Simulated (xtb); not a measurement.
**Calculation of the molecule and its ions, with input and output: C4H12GaO (charge −1)**

- system: C4H12GaO, charge −1, SMILES CC[O][GaH2-][CH2]C
- method: GFN1-xTB (xtb 6.7.1 later snapshot)

The geometry was optimised with GFN1-xTB.

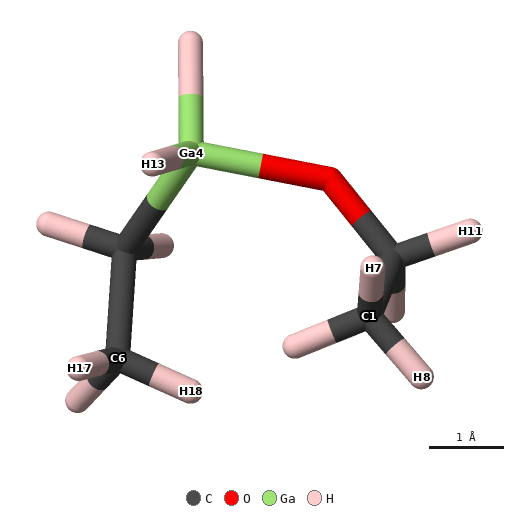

*The structure as given in the input (stick view, seen at a tilt; atoms are numbered from 1 in the order of the input). Sticks mark near contacts.*

Bond lengths as drawn: C–C 1.54 Å, C–Ga 2.09 Å, C–H 1.09 to 1.11 Å, C–O 1.38 Å, Ga–H 1.57 to 1.58 Å and Ga–O 1.92 Å.

### Input (coord)
```
$coord
      0.991766064726     -4.290604268702      0.998720256865  c
      0.844348529744     -3.379264947840     -1.760260987828  c
      2.140341603274     -1.144455935596     -2.163415159255  o
      2.452467667278      2.153021665570     -0.674310973050  ga
     -1.160839861096      3.738577473176     -0.471335490004  c
     -3.038868581011      2.650189711698      1.467618000168  c
      2.961389809901     -4.564822426646      1.542772408144  h
     -0.026701830141     -6.071746730206      1.234954919704  h
      0.161325919259     -2.870834134009      2.242046663301  h
     -1.188675526912     -3.223929460395     -2.259205376513  h
      1.637088639025     -4.904103855061     -2.966038536168  h
      4.155451056268      3.515268537029     -2.692708549502  h
      3.775956255921      1.841046779655      1.986744663864  h
     -1.015444333068      5.781144646761     -0.064836503336  h
     -2.113129547079      3.662856147362     -2.325591455271  h
     -4.828968344346      3.701973478142      1.463366116388  h
     -2.271186240143      2.732506181686      3.386521496158  h
     -3.476302384339      0.673196034637      1.054939609072  h
$end
```

Launch command:
```bash
xtb coord --chrg -1 --vipea --acc 30 --gfn 1 | tee run.log
```

### What the program printed
```
* xtb version 6.7.1
   ID    Z sym.   atoms
    1    6 c      1, 2, 5, 6
    2    8 o      3
    3   31 ga     4
    4    1 h      7-18

           -------------------------------------------------
          |                Calculation Setup                |
           -------------------------------------------------

          program call               : xtb coord --chrg -1 --vipea --acc 30 --gfn 1
          coordinate file            : coord
          omp threads                :                     1

           -------------------------------------------------
          |                 G F N 1 - x T B                 |
           -------------------------------------------------

      * Hamiltonian:
        H0-scaling (s, p, d)           1.850000    2.250000    2.000000
        zeta-weighting                 0.000000
      * Dispersion:
        s8                             2.400000
        a1                             0.630000
        a2                             5.000000
        s9                             0.000000
      * Repulsion:
        kExp                           1.500000
        rExp                           1.000000
      * Coulomb:
        alpha                          2.000000
        third order                    atomic
        anisotropic                    false
      * Halogen bond correction:
        rad-scale                      1.300000
        damping                        0.440000

          ...................................................
          :                      SETUP                      :
          :.................................................:
          :  # basis functions                  54          :
          :  # atomic orbitals                  53          :
          :  # shells                           37          :
          :  # electrons                        38          :
          :  # halogen bonds                     0          :
          :  max. iterations                   250          :
          :  Hamiltonian                  GFN1-xTB          :
          :  restarted?                      false          :
          :  GBSA solvation                  false          :
          :  PC potential                    false          :
          :  electronic temp.          300.0000000     K    :
          :  accuracy                   30.0000000          :
          :  -> integral cutoff          0.2000000E+02      :
          :  -> integral neglect         0.3000000E-06      :
          :  -> SCF convergence          0.3000000E-04 Eh   :
          :  -> wf. convergence          0.6000000E-03 e    :
          :  Broyden damping             0.4000000          :
          :  net charge                         -1          :
          :  unpaired electrons                  0          :
          ...................................................

 iter      E             dE          RMSdq      gap      omega  full diag
   1    -21.3342506 -0.213343E+02  0.737E+00    6.45       0.0  T
   2    -21.4203958 -0.861452E-01  0.445E+00    6.31       1.0  T
   3    -21.4218540 -0.145823E-02  0.857E-01    5.99       1.0  T
   4    -21.4231450 -0.129104E-02  0.734E-02    6.07       1.0  T
   5    -21.4231893 -0.443044E-04  0.140E-02    6.10       1.7  T
   6    -21.4231913 -0.191955E-05  0.413E-03    6.10       5.7  T
   7    -21.4231914 -0.934722E-07  0.972E-04    6.10      24.3  T

   *** convergence criteria satisfied after 7 iterations ***

         #    Occupation            Energy/Eh            Energy/eV
      -------------------------------------------------------------
         1        2.0000           -0.5548368             -15.0979
       ...           ...                  ...                  ...
        13        2.0000           -0.3308010              -9.0016
        14        2.0000           -0.3137908              -8.5387
        15        2.0000           -0.3023232              -8.2266
        16        2.0000           -0.2703519              -7.3567
        17        2.0000           -0.2601467              -7.0790
        18        2.0000           -0.2413435              -6.5673
        19        2.0000           -0.2194466              -5.9714 (HOMO)
        20                          0.0048625               0.1323 (LUMO)
        21                          0.0190509               0.5184
        22                          0.0340348               0.9261
        23                          0.0482155               1.3120
        24                          0.0540476               1.4707
       ...                                ...                  ...
        53                          1.0289447              27.9990
      -------------------------------------------------------------
                  HL-Gap            0.2243090 Eh            6.1038 eV
             Fermi-level           -0.1072920 Eh           -2.9196 eV

 SCC (total)                   0 d,  0 h,  0 min,  0.011 sec
 SCC setup                      ...        0 min,  0.000 sec (  0.811%)
 Dispersion                     ...        0 min,  0.000 sec (  0.404%)
 classical contributions        ...        0 min,  0.000 sec (  0.105%)
 integral evaluation            ...        0 min,  0.003 sec ( 23.279%)
 iterations                     ...        0 min,  0.003 sec ( 26.105%)
 molecular gradient             ...        0 min,  0.005 sec ( 47.955%)
 printout                       ...        0 min,  0.000 sec (  1.255%)

         :::::::::::::::::::::::::::::::::::::::::::::::::::::
         ::                     SUMMARY                     ::
         :::::::::::::::::::::::::::::::::::::::::::::::::::::
         :: total energy             -21.225474404981 Eh    ::
         :: gradient norm              0.000074943651 Eh/a0 ::
         :: HOMO-LUMO gap              6.103759406090 eV    ::
         ::.................................................::
         :: SCC energy               -21.423191352338 Eh    ::
         :: -> electrostatic           0.148736681506 Eh    ::
         :: repulsion energy           0.203884302570 Eh    ::
         :: dispersion energy         -0.006167355213 Eh    ::
         :: halogen bond corr.         0.000000000000 Eh    ::
         :: add. restraining           0.000000000000 Eh    ::
         :: total charge              -1.000000000000 e     ::
         :::::::::::::::::::::::::::::::::::::::::::::::::::::

           -------------------------------------------------
          |        vertical delta SCC IP calculation        |
           -------------------------------------------------

 iter      E             dE          RMSdq      gap      omega  full diag
   1    -21.0760188 -0.210760E+02  0.117E+00    6.10       0.0  T
   2    -21.0770613 -0.104252E-02  0.109E+00    6.80       1.0  T
   3    -21.0955526 -0.184912E-01  0.650E-01    6.80       1.0  T
   4    -21.1032928 -0.774019E-02  0.304E-01    6.86       1.0  T
   5    -21.1037611 -0.468345E-03  0.234E-01    6.91       1.0  T
   6    -21.1016893  0.207183E-02  0.296E-01    6.89       1.0  T
   7    -21.1044674 -0.277809E-02  0.674E-02    6.88       1.0  T
   8    -21.1045986 -0.131196E-03  0.201E-02    6.88       1.2  T
   9    -21.1046072 -0.865640E-05  0.629E-03    6.88       3.7  T
  10    -21.1046082 -0.958224E-06  0.961E-04    6.88      24.5  T
  11    -21.1046080  0.231749E-06  0.277E-03    6.88       8.5  T
     SCC iter.                  ...        0 min,  0.004 sec
     gradient                   ...        0 min,  0.005 sec
------------------------------------------------------------------------
empirical IP shift (eV):    4.8455
delta SCC IP (eV):    3.8236
------------------------------------------------------------------------
           -------------------------------------------------
          |        vertical delta SCC EA calculation        |
           -------------------------------------------------

 iter      E             dE          RMSdq      gap      omega  full diag
   1    -21.2725224 -0.212725E+02  0.131E+00    0.74       0.0  T
   2    -21.2720281  0.494309E-03  0.120E+00    0.43       1.0  T
   3    -21.3111541 -0.391260E-01  0.762E-01    0.36       1.0  T
   4    -21.3163263 -0.517226E-02  0.619E-01    0.14       1.0  T
   5    -21.3140430  0.228337E-02  0.451E-01    0.35       1.0  T
   6    -21.3272854 -0.132424E-01  0.188E-01    0.21       1.0  T
   7    -21.3277912 -0.505798E-03  0.152E-01    0.19       1.0  T
   8    -21.3276349  0.156292E-03  0.891E-02    0.16       1.0  T
   9    -21.3277563 -0.121450E-03  0.684E-02    0.15       1.0  T
  10    -21.3281279 -0.371562E-03  0.183E-02    0.16       1.3  T
  11    -21.3280466  0.812256E-04  0.323E-02    0.15       1.0  T
  12    -21.3281339 -0.872718E-04  0.581E-03    0.16       4.1  T
  13    -21.3281330  0.869133E-06  0.492E-03    0.16       4.8  T
  14    -21.3281348 -0.171451E-05  0.764E-04    0.16      30.8  T
     SCC iter.                  ...        0 min,  0.005 sec
     gradient                   ...        0 min,  0.005 sec
------------------------------------------------------------------------
empirical EA shift (eV):    4.8455
delta SCC EA (eV):   -7.4321
------------------------------------------------------------------------
           -------------------------------------------------
          |                Property Printout                |
           -------------------------------------------------

    * Orbital Energies and Occupations

         #    Occupation            Energy/Eh            Energy/eV
      -------------------------------------------------------------
         1        2.0000           -0.3996356             -10.8746
       ...           ...                  ...                  ...
         8        2.0000           -0.2189000              -5.9566
         9        2.0000           -0.1979312              -5.3860
        10        2.0000           -0.1941876              -5.2841
        11        2.0000           -0.1850188              -5.0346
        12        2.0000           -0.1761209              -4.7925
        13        2.0000           -0.1707683              -4.6468
        14        2.0000           -0.1456583              -3.9636
        15        2.0000           -0.1363268              -3.7096
        16        2.0000           -0.1232214              -3.3530
        17        2.0000           -0.1073347              -2.9207
        18        2.0000           -0.0887988              -2.4163
        19        2.0000           -0.0639472              -1.7401
        20        0.9563            0.1777236               4.8361 (HOMO)
        21        0.0437            0.1835867               4.9956 (LUMO)
        22        0.0000            0.1918628               5.2209
        23                          0.2071200               5.6360
        24                          0.2091257               5.6906
        25                          0.2284676               6.2169
        26                          0.2331300               6.3438
        27                          0.2509807               6.8295
        28                          0.2609513               7.1008
        29                          0.2728441               7.4245
        30                          0.2815659               7.6618
        31                          0.2873306               7.8187
       ...                                ...                  ...
        53                          1.1652555              31.7082
      -------------------------------------------------------------
                  HL-Gap            0.0058632 Eh            0.1595 eV
             Fermi-level            0.1187716 Eh            3.2319 eV

  Mulliken/CM5 charges         n(s)   n(p)   n(d)
     1     -0.07232 -0.22036   1.033  3.040  0.000
     2      0.23894  0.16223   0.971  2.790  0.000
     3     -0.54066 -0.62320   1.622  4.919  0.000
     4     -0.30133 -0.39797   1.235  1.678  0.389
     5     -0.10201 -0.19923   1.015  3.087  0.000
     6     -0.03600 -0.18448   1.025  3.011  0.000
     7     -0.06127 -0.00782   1.061  0.000  0.000
     8     -0.13238 -0.08127   1.132  0.000  0.000
     9     -0.08724 -0.03312   1.087  0.000  0.000
    10     -0.05283  0.00707   1.053  0.000  0.000
    11     -0.08720 -0.02699   1.087  0.000  0.000
    12     -0.16613 -0.10972   1.166  0.000  0.000
    13     -0.14397 -0.08922   1.144  0.000  0.000
    14     -0.08837 -0.03511   1.088  0.000  0.000
    15     -0.05209  0.00151   1.052  0.000  0.000
    16     -0.10730 -0.05731   1.107  0.000  0.000
    17     -0.11908 -0.06790   1.119  0.000  0.000
    18     -0.08877 -0.03708   1.089  0.000  0.000

Wiberg/Mayer (AO) data.
largest (>0.10) Wiberg bond orders for each atom

 ---------------------------------------------------------------------------
     #   Z sym  total        # sym  WBO       # sym  WBO       # sym  WBO
 ---------------------------------------------------------------------------
     1   6      3.977 --     2      0.996     8      0.977     7      0.975
                             9      0.939
     2   6      3.955 --     3      1.008     1      0.996    11      0.967
                            10      0.966
     3   8      2.055 --     2      1.008     4      0.869
     4  31      3.921 --    12      0.877    13      0.877     3      0.869
                             5      0.861
     5   6      3.909 --     6      1.008    15      0.946    14      0.945
                             4      0.861
     6   6      3.985 --     5      1.008    16      0.972    17      0.962
                            18      0.962
     7   1      1.077 --     1      0.975
     8   1      1.135 --     1      0.977
     9   1      1.218 --     1      0.939
    10   1      1.019 --     2      0.966
    11   1      1.039 --     2      0.967
    12   1      0.980 --     4      0.877
    13   1      0.986 --     4      0.877
    14   1      1.086 --     5      0.945
    15   1      1.049 --     5      0.946
    16   1      1.070 --     6      0.972
    17   1      1.201 --     6      0.962
    18   1      1.171 --     6      0.962
 ---------------------------------------------------------------------------

Topologies differ in total number of bonds
Writing topology from bond orders to xtbtopo.mol

 dipole moment from electron density (au)
     X       Y       Z
  -2.1071  -1.5621   0.0668  total (Debye):    6.669

           -------------------------------------------------
          | TOTAL ENERGY              -21.130417814802 Eh   |
          | GRADIENT NORM               0.032730604343 Eh/α |
          | HOMO-LUMO GAP               0.159544526528 eV   |
           -------------------------------------------------

------------------------------------------------------------------------
------------------------------------------------------------------------
 total:
 *  cpu-time:     0 d,  0 h,  0 min,  0.041 sec
 * ratio c/w:     1.000 speedup
 SCF:
 *  cpu-time:     0 d,  0 h,  0 min,  0.036 sec
 * ratio c/w:     1.000 speedup
```

### Results in brief

- outcome: converged
- electrons treated: 38
- total energy: −21.225474 hartree
- dispersion energy: −0.006167 hartree
- basis functions: 54
- hardware: 1 thread of Arm Neoverse V2, 24 GiB of memory available, shared host
- peak memory: 0.072 GiB

### Remarks

Settings chosen away from the usual ones: method = gfn1-xtb; task = vipea; x = {"accuracy": 30}; geo = {"prev": "A"}. These settings are looser than, or depart from, a standard set-up, so the numbers are not reference values for this system.
